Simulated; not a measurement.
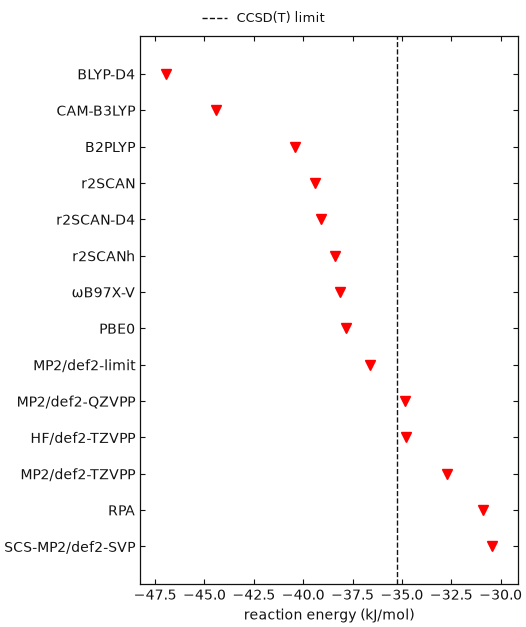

Electronic reaction energy of SnSiH₆S ([SiH3][SnH2][SH]) + SnHOF₃ ([OH][Sn]([F])([F])[F]) → SnH₄SO ([OH][SnH2][SH]) + SnSiH₃F₃ ([F][Sn]([F])([F])[SiH3]) (SMILES in brackets) at several levels (functionals in def2-TZVPP unless a basis is named), isolated molecules at PBE0-D4 triple-zeta geometries, minima by their frequencies, no zero-point or thermal terms. The line is frozen-core CCSD(T) at the basis limit (MP2 extrapolated from triple and quadruple zeta, plus CCSD(T) less MP2 in a smaller set). B2PLYP and RPA hold a correlation term that converges slowly with the basis, so part of the distance to the limit is basis error. No dispersion term is added to CAM-B3LYP, B2PLYP, r2SCAN, r2SCANh and PBE0. The distance of MP2/def2-QZVPP, MP2/def2-TZVPP and SCS-MP2/def2-SVP to the limit includes basis error. Core potentials past Kr.

Question: What do zero-point energy and temperature add?

Answer: Zero-point change 1.7 kJ/mol; at 298.15 K and 1 bar the CCSD(T) limit plus thermal terms gives an enthalpy of reaction of −34.3 and a free energy of −28.2 kJ/mol (harmonic PBE0-D4 modes, ideal gas).

Question: Which level comes closest to the line (CCSD(T) limit), and which misses most?

Answer: Closest MP2/def2-QZVPP (−34.9 kJ/mol), against −35.2 kJ/mol; farthest BLYP-D4 (−46.9 kJ/mol).

Note: outer-core shells are correlated without core-valence functions, which makes the correlated values less sure; spin-orbit coupling is left out, and with Sn it can shift these values.
